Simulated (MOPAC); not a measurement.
# Excited-state calculation, with input and output: CH$_{4}$ClOSn

System: CH$_{4}$ClOSn, multiplicity 2, SMILES [CH3][SnH]([O])[Cl].
Method: PM6, ROHF, COSMO solvent chloroform (MOPAC 23.2.5).

The geometry comes from this level: GFN2-xTB.

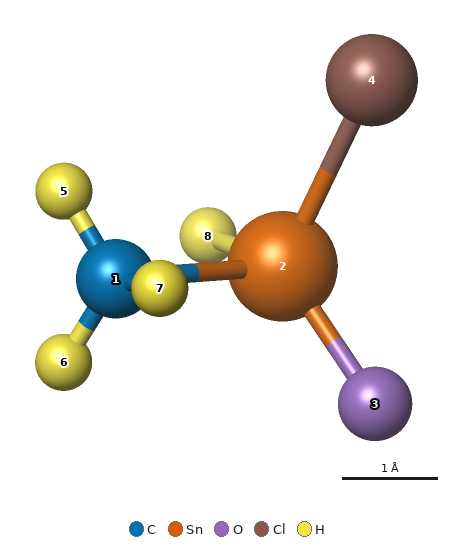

Figure 1. The structure (ball-and-stick view, seen at a tilt; atoms are numbered from 1 in the order of the input). Sticks mark near contacts.

**The input (run.mop)**
```
PM6 RHF ROOT=2 1SCF DOUBLET EPS=4.71 N**2=2.09 MECI C.I.=(5,3) THREADS=1 AUX(PRECISION=6)


C  -0.34450 1  1.14730 1 -0.08610 1
Sn  0.40530 1 -1.01490 1  0.27050 1
O   2.17660 1 -0.85020 1  0.33320 1
Cl -0.36910 1 -1.94630 1 -1.69510 1
H  -1.40900 1  1.05400 1 -0.23040 1
H  -0.06690 1  1.68020 1  0.81030 1
H   0.18450 1  1.48850 1 -0.96280 1
H  -0.57690 1 -1.55860 1  1.56050 1
```

**File mol.sdf**
```

     RDKit          3D

  8  7  0  0  0  0  0  0  0  0999 V2000
   -0.3445    1.1473   -0.0861 C   0  0  0  0  0  0  0  0  0  0  0  0
    0.4053   -1.0149    0.2705 Sn  0  0  2  0  0  4  0  0  0  0  0  0
    2.1766   -0.8502    0.3332 O   0  0  0  0  0  1  0  0  0  0  0  0
   -0.3691   -1.9463   -1.6951 Cl  0  0  0  0  0  0  0  0  0  0  0  0
   -1.4090    1.0540   -0.2304 H   0  0  0  0  0  0  0  0  0  0  0  0
   -0.0669    1.6802    0.8103 H   0  0  0  0  0  0  0  0  0  0  0  0
    0.1845    1.4885   -0.9628 H   0  0  0  0  0  0  0  0  0  0  0  0
   -0.5769   -1.5586    1.5605 H   0  0  0  0  0  0  0  0  0  0  0  0
  2  1  1  0
  3  2  1  0
  4  2  1  0
  5  1  1  0
  6  1  1  0
  7  1  1  0
  2  8  1  1
M  RAD  1   3   2
M  END
$$$$
```

Run as:
```bash
obabel mol.sdf -omop -xk "PM6 RHF ROOT=2 1SCF DOUBLET EPS=4.71 N**2=2.09 MECI C.I.=(5,3) THREADS=1 AUX(PRECISION=6)" -O run.mop
mopac run.mop
```

**Log**
```
MOPAC v23.2.5
PM6 CALCULATION RESULTS

 *  PM6        - The PM6 Hamiltonian to be used
 *  DOUBLET    - SPIN STATE DEFINED AS A DOUBLET
 *  RHF        - RESTRICTED HARTREE-FOCK CALCULATION
 *  C.I.=(N,M) - 3 DOUBLY FILLED LEVELS USED IN A C.I. INVOLVING 5 M.O.'S
 *  ROOT       - IN A C.I. CALCULATION, ROOT "2" TO BE OPTIMIZED.
 *  EPS=4.71   - USE COSMO IMPLICIT SOLVATION MODEL
 *  N**2=2.09  - USED IN COSMO-CI
 *  1SCF       - DO 1 SCF AND THEN STOP
 *  THREADS=1  - MULTI-THREADING NOT USED
 *  AUX        - OUTPUT AUXILIARY INFORMATION
 *  MECI       - M.E.C.I. WORKING TO BE PRINTED
PM6 RHF ROOT=2 1SCF DOUBLET EPS=4.71 N**2=2.09 MECI C.I.=(5,3) THREADS=1 AUX(PRECISION=6)

   ATOM   CHEMICAL          X               Y               Z
  NUMBER   SYMBOL      (ANGSTROMS)     (ANGSTROMS)     (ANGSTROMS)

     1       C         -0.34450000  *   1.14730000  *  -0.08610000  *
     2      Sn          0.40530000  *  -1.01490000  *   0.27050000  *
     3       O          2.17660000  *  -0.85020000  *   0.33320000  *
     4      Cl         -0.36910000  *  -1.94630000  *  -1.69510000  *
     5       H         -1.40900000  *   1.05400000  *  -0.23040000  *
     6       H         -0.06690000  *   1.68020000  *   0.81030000  *
     7       H          0.18450000  *   1.48850000  *  -0.96280000  *
     8       H         -0.57690000  *  -1.55860000  *   1.56050000  *

          CARTESIAN COORDINATES

    NO.       ATOM           X           Y           Z

     1         C         -0.3445      1.1473     -0.0861
     2        Sn          0.4053     -1.0149      0.2705
     3         O          2.1766     -0.8502      0.3332
     4        Cl         -0.3691     -1.9463     -1.6951
     5         H         -1.4090      1.0540     -0.2304
     6         H         -0.0669      1.6802      0.8103
     7         H          0.1845      1.4885     -0.9628
     8         H         -0.5769     -1.5586      1.5605

           Empirical Formula: C H4 O Sn Cl  =     8 atoms

      MOLECULAR POINT GROUP   :   C1

 DOUBLET STATE CALCULATION

      THERE ARE   12 DOUBLY FILLED LEVELS

      RHF CALCULATION, NO. OF DOUBLY OCCUPIED LEVELS = 12

                       NO. OF SINGLY OCCUPIED LEVELS =    1

 -------------------------------------------------------------------------------
 PM6 RHF ROOT=2 1SCF DOUBLET EPS=4.71 N**2=2.09 MECI C.I.=(5,3) THREADS=1 AUX(PRECISION=6)

     1SCF WAS SPECIFIED, SO BFGS WAS NOT USED
     SCF FIELD WAS ACHIEVED

                              PM6 CALCULATION

          FINAL HEAT OF FORMATION =         34.36175 KCAL/MOL =     143.76958 KJ/MOL
          VAN DER WAALS AREA      =        128.37 SQUARE ANGSTROMS

          DIELECTRIC ENERGY       =         -0.74898 EV
          COSMO AREA              =        128.37 SQUARE ANGSTROMS
          COSMO VOLUME            =        120.61 CUBIC ANGSTROMS

          IONIZATION POTENTIAL    =         11.394463 EV          STATE:   2 DOUBLET A
          HOMO (SOMO) LUMO (EV)   =      -10.688 ( -7.449) -0.276
          NO. OF FILLED LEVELS    =         12
          AND NO. OF OPEN LEVELS  =          1
          MOLECULAR WEIGHT        =        186.1850         POINT GROUP:  C1

          MOLECULAR DIMENSIONS (Angstroms)

            Atom       Atom       Distance
            H     6   Cl     4     4.41813
            H     5    O     3     3.97540
            H     7    H     8     3.77513

          SCF CALCULATIONS        =          2

          WALL-CLOCK TIME         =      0.027 SECONDS
          COMPUTATION TIME        =      0.027 SECONDS

   ATOM   CHEMICAL          X               Y               Z
  NUMBER   SYMBOL      (ANGSTROMS)     (ANGSTROMS)     (ANGSTROMS)

     1       C         -0.34450000  *   1.14730000  *  -0.08610000  *
     2      Sn          0.40530000  *  -1.01490000  *   0.27050000  *
     3       O          2.17660000  *  -0.85020000  *   0.33320000  *
     4      Cl         -0.36910000  *  -1.94630000  *  -1.69510000  *
     5       H         -1.40900000  *   1.05400000  *  -0.23040000  *
     6       H         -0.06690000  *   1.68020000  *   0.81030000  *
     7       H          0.18450000  *   1.48850000  *  -0.96280000  *
     8       H         -0.57690000  *  -1.55860000  *   1.56050000  *

                             CARTESIAN COORDINATES

   1    C       -0.344500000     1.147300000    -0.086100000
   2   Sn        0.405300000    -1.014900000     0.270500000
   3    O        2.176600000    -0.850200000     0.333200000
   4   Cl       -0.369100000    -1.946300000    -1.695100000
   5    H       -1.409000000     1.054000000    -0.230400000
   6    H       -0.066900000     1.680200000     0.810300000
   7    H        0.184500000     1.488500000    -0.962800000
   8    H       -0.576900000    -1.558600000     1.560500000

           Empirical Formula: C H4 O Sn Cl  =     8 atoms

      MOLECULAR POINT GROUP   :   C1

                  EIGENVALUES
 -27.24847 -25.67524 -25.01263 -16.84278 -15.06814 -15.01770 -13.35467 -12.89121
 -12.27738 -11.49416 -11.31637 -10.68765  -7.44866  -0.27584   1.48759   2.37234
   3.74170   5.13623   5.15662   5.77253  92.43338  92.64888  92.72980  93.51526
  93.51778

              NET ATOMIC CHARGES AND DIPOLE CONTRIBUTIONS

  ATOM NO.   TYPE          CHARGE      No. of ELECS.   s-Pop       p-Pop       d-Pop
    1          C          -0.873454        4.8735     1.16878     3.70467
    2         Sn           1.218281        2.7817     1.15119     1.63052
    3          O          -0.478336        6.4783     1.87896     4.59937
    4         Cl          -0.394384        7.3944     1.99607     5.39627     0.00205
    5          H           0.185868        0.8141     0.81413
    6          H           0.188444        0.8116     0.81156
    7          H           0.191263        0.8087     0.80874
    8          H          -0.037682        1.0377     1.03768
 DIPOLE           X         Y         Z       TOTAL
 POINT-CHG.    -1.529    -1.001     3.750     4.172
 HYBRID         0.497    -0.128    -0.615     0.801
 SUM           -1.032    -1.128     3.135     3.488

          ATOMIC ORBITAL ELECTRON POPULATIONS

     Atom    s        px        py        pz      x^2-y^2     xz        z^2       yz        xy
    1  C   1.16878   1.20629   1.28931   1.20907
    2 Sn   1.15119   0.54596   0.51034   0.57423
    3  O   1.87896   1.52653   1.83996   1.23288
    4 Cl   1.99607   1.89763   1.90452   1.59412   0.00017   0.00045   0.00067   0.00062   0.00014
    5  H   0.81413
    6  H   0.81156
    7  H   0.80874
    8  H   1.03768

          MULTI-ELECTRON CONFIGURATION INTERACTION CALCULATION

          COMPONENT OF SPIN  =  0.5

           NO OF CONFIGURATIONS CONSIDERED = 50

 CONFIGURATIONS CONSIDERED IN C.I.
 M.O. NUMBER :        10  11  12  13  14
          ENERGY

              1        1   1   1   1   0
         -1.8142       1   1   1   0   0

              2        1   1   1   1   0
         -0.6044       1   1   0   1   0

              3        1   1   1   1   0
          3.1986       1   1   0   0   1

              4        1   1   1   1   0
          0.6681       1   0   1   1   0

              5        1   1   1   1   0
          3.3515       1   0   1   0   1

              6        1   1   1   1   0
          5.8377       1   0   0   1   1

              7        1   1   1   1   0
          1.4384       0   1   1   1   0

              8        1   1   1   1   0
          4.0708       0   1   1   0   1

              9        1   1   1   1   0
          5.6817       0   1   0   1   1

             10        1   1   1   1   0
          7.7034       0   0   1   1   1

             11        1   1   1   0   1
          3.4761       1   1   1   0   0

             12        1   1   1   0   1
          3.3594       1   1   0   1   0

             13        1   1   1   0   1
          9.4000       1   1   0   0   1

             14        1   1   1   0   1
          4.4820       1   0   1   1   0

             15        1   1   1   0   1
          9.4030       1   0   1   0   1

             16        1   1   1   0   1
         10.5626       1   0   0   1   1

             17        1   1   1   0   1
          4.0147       0   1   1   1   0

             18        1   1   1   0   1
          8.8847       0   1   1   0   1

             19        1   1   1   0   1
          9.1691       0   1   0   1   1

             20        1   1   1   0   1
         11.0408       0   0   1   1   1

             21        1   1   0   1   1
          3.3187       1   1   1   0   0

             22        1   1   0   1   1
          8.0381       1   1   0   1   0

             23        1   1   0   1   1
         12.7521       1   1   0   0   1

             24        1   1   0   1   1
          6.2584       1   0   1   1   0

             25        1   1   0   1   1
          9.8529       1   0   1   0   1

             26        1   1   0   1   1
         15.8487       1   0   0   1   1

             27        1   1   0   1   1
          5.9226       0   1   1   1   0

             28        1   1   0   1   1
          9.4660       0   1   1   0   1

             29        1   1   0   1   1
         14.5866       0   1   0   1   1

             30        1   1   0   1   1
         13.5561       0   0   1   1   1

             31        1   0   1   1   1
          4.1947       1   1   1   0   0

             32        1   0   1   1   1
          6.0119       1   1   0   1   0

             33        1   0   1   1   1
         10.5760       1   1   0   0   1

             34        1   0   1   1   1
          8.1654       1   0   1   1   0

             35        1   0   1   1   1
         11.6099       1   0   1   0   1

             36        1   0   1   1   1
         14.7034       1   0   0   1   1

             37        1   0   1   1   1
          7.8678       0   1   1   1   0

             38        1   0   1   1   1
         11.2614       0   1   1   0   1

             39        1   0   1   1   1
         13.4796       0   1   0   1   1

             40        1   0   1   1   1
         16.3823       0   0   1   1   1

             41        0   1   1   1   1
          3.7955       1   1   1   0   0

             42        0   1   1   1   1
          5.7441       1   1   0   1   0

             43        0   1   1   1   1
          9.0707       1   1   0   0   1

             44        0   1   1   1   1
          7.9359       1   0   1   1   0

             45        0   1   1   1   1
         10.1429       1   0   1   0   1

             46        0   1   1   1   1
         13.3679       1   0   0   1   1

             47        0   1   1   1   1
         10.4730       0   1   1   1   0

             48        0   1   1   1   1
         12.6289       0   1   1   0   1

             49        0   1   1   1   1
         14.9787       0   1   0   1   1

             50        0   1   1   1   1
         17.9196       0   0   1   1   1

  STATE       ENERGY (EV)        Q.N.  SPIN   SYMMETRY              POLARIZATION
         ABSOLUTE     RELATIVE                                X           Y           Z

    1    -1.912889    0.000000     1   DOUBLET     A         0.0244      0.0453      0.0415
    2+   -1.003890    0.908998     2+  DOUBLET     A
    3     0.257888    2.170776     3   DOUBLET     A         0.0094      0.0010      0.0011
    4     0.704836    2.617725     4   DOUBLET     A         0.1019      0.0053      0.0072
    5     1.957781    3.870670     1   QUARTET     A
    6     2.618308    4.531197     2   QUARTET     A
    7     2.780660    4.693549     5   DOUBLET     A         0.0006      0.0501      0.0004
    8     3.153680    5.066568     6   DOUBLET     A         0.0000      0.0009      0.0004
    9     3.079614    4.992502     3   QUARTET     A
   10     3.245643    5.158531     7   DOUBLET     A         0.0180      0.2706      0.0085
   11     3.539151    5.452040     8   DOUBLET     A         0.0021      0.0390      0.0008
   12     3.797601    5.710490     9   DOUBLET     A         0.0013      0.0149      0.0011
   13     4.188998    6.101887    10   DOUBLET     A         0.0000      0.0009      0.0000
   14     4.410217    6.323106     4   QUARTET     A
   15     5.209421    7.122309    11   DOUBLET     A         0.0043      0.0002      0.0083
   16     4.803856    6.716745     5   QUARTET     A
   17     5.069427    6.982316    12   DOUBLET     A         0.0348      0.0021      0.0159
   18     5.438799    7.351688    13   DOUBLET     A         0.0468      0.0035      0.0032
   19     5.507300    7.420189    14   DOUBLET     A         0.0127      0.0028      0.0000
   20     6.347069    8.259958     6   QUARTET     A
   21     6.674071    8.586960    15   DOUBLET     A         0.0180      0.0029      0.0025
   22     6.907392    8.820280    16   DOUBLET     A         0.0019      0.0004      0.0035
   23     7.206542    9.119430    17   DOUBLET     A         0.0188      0.0066      0.0488
   24     7.446431    9.359320    18   DOUBLET     A         0.0009      0.0013      0.0017
   25     8.092976   10.005865    19   DOUBLET     A         0.0002      0.0205      0.0009
   26     8.016900    9.929789     7   QUARTET     A
   27     8.303902   10.216791     8   QUARTET     A
   28     8.608700   10.521588    20   DOUBLET     A         0.0000      0.0000      0.0005
   29     8.824972   10.737860    21   DOUBLET     A         0.0001      0.0000      0.0000
   30     8.678455   10.591343    22   DOUBLET     A         0.0096      0.0046      0.0298
   31     8.872424   10.785313    23   DOUBLET     A         0.0053      0.0106      0.0200
   32     9.013200   10.926089    24   DOUBLET     A         0.0010      0.0013      0.0014
   33     9.072469   10.985357     9   QUARTET     A
   34     9.741192   11.654080    25   DOUBLET     A         0.0008      0.0003      0.0008
   35     9.631577   11.544466    26   DOUBLET     A         0.0000      0.0018      0.0044
   36     9.951265   11.864154    27   DOUBLET     A         0.0021      0.0006      0.0043
   37    10.652560   12.565448    28   DOUBLET     A         0.0020      0.0002      0.0003
   38    10.884796   12.797685    29   DOUBLET     A         0.0007      0.0002      0.0001
   39    11.620022   13.532911    30   DOUBLET     A         0.0000      0.0000      0.0002
   40    11.907739   13.820628    31   DOUBLET     A         0.0001      0.0000      0.0000
   41    11.434318   13.347206    10   QUARTET     A
   42    12.741888   14.654777    32   DOUBLET     A         0.0001      0.0000      0.0005
   43    12.330562   14.243451    33   DOUBLET     A
   44    13.191037   15.103925    34   DOUBLET     A         0.0000      0.0000      0.0002
   45    13.349024   15.261912    35   DOUBLET     A         0.0000      0.0001      0.0002
   46    13.976618   15.889507    36   DOUBLET     A         0.0000      0.0000      0.0002
   47    15.444255   17.357143    37   DOUBLET     A         0.0000      0.0002      0.0001
   48    15.903309   17.816197    38   DOUBLET     A         0.0001      0.0001      0.0000
   49    16.484490   18.397378    39   DOUBLET     A         0.0000      0.0001      0.0000
   50    17.048123   18.961011    40   DOUBLET     A         0.0000      0.0000      0.0000

           'RELATIVE ENERGY' Is relative to the lowest state calculated.
           This may or may not be the ground state.
           The "+" symbol indicates the root used.

 *                    *
 * JOB ENDED NORMALLY *
 *                    *

 TOTAL JOB TIME:             0.05 SECONDS

 == MOPAC DONE ==
```

**Summary**

```json
{"quantity": "outcome", "value": "converged"}
{"quantity": "heat of formation", "value": "34.36 kcal/mol"}
{"quantity": "basis functions", "value": "25"}
{"quantity": "dipole moment", "value": "3.49 D"}
{"quantity": "hardware", "value": "1 thread of Arm Neoverse N1, 16 GiB of memory available, shared host"}
{"quantity": "peak memory", "value": "0.12 GiB"}
```

MOPAC's energies along a path are heats of formation.
